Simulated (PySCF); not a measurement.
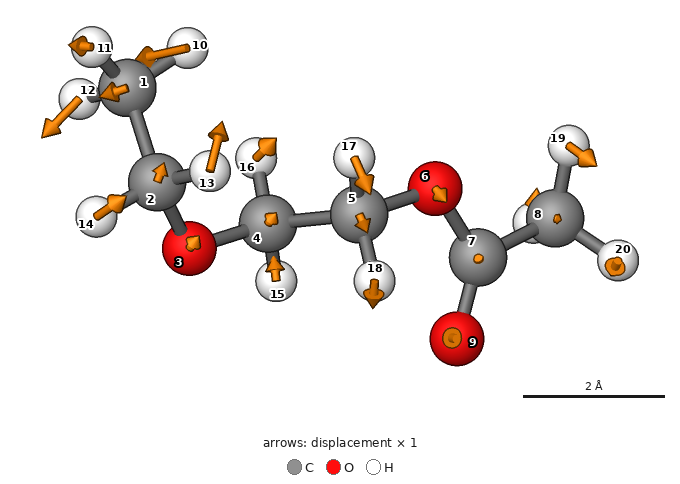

This is a relaxation of C$_{6}$H$_{12}$O$_{3}$. The starting structure is drawn; orange arrows show the displacements, at their true length. The two geometries are superimposed by the best rigid fit.

A ball-and-stick model, seen at a tilt.

The start comes from GFN2-xTB.

Method: PBE0-D3(BJ)/def2-SVP geometry optimisation, gas phase in PySCF. 

**Atoms of which element are displaced furthest, and by how much?**

Hydrogen: up to 0.98 Å, against 0.46 Å for carbon.

**What happened in the run?**

The largest move after the best rigid fit is that of an H atom, 0.98 Å. By element the largest moves are H 0.98 Å, C 0.46 Å, O 0.46 Å. Some distances before and after: C–C 1.538 → 1.522 Å, C–H 1.085 → 1.096 Å, C–H 1.099 → 1.108 Å, C–O 1.415 → 1.406 Å. Among the angles between lasting bonds that change: O–C–C 114.0° → 110.4°, O–C–H 104.7° → 108.0°, O–C–H 103.5° → 106.1°. Among other motions, groups turn about C–O by about 25°, C–O by about 25°. Over 11 geometry steps the energy falls by 8.02 kJ/mol. Largest force component: 0.62 eV/Å at the start, 0.012 eV/Å at the end. The run took of the order of 9 core-minutes on a shared host.
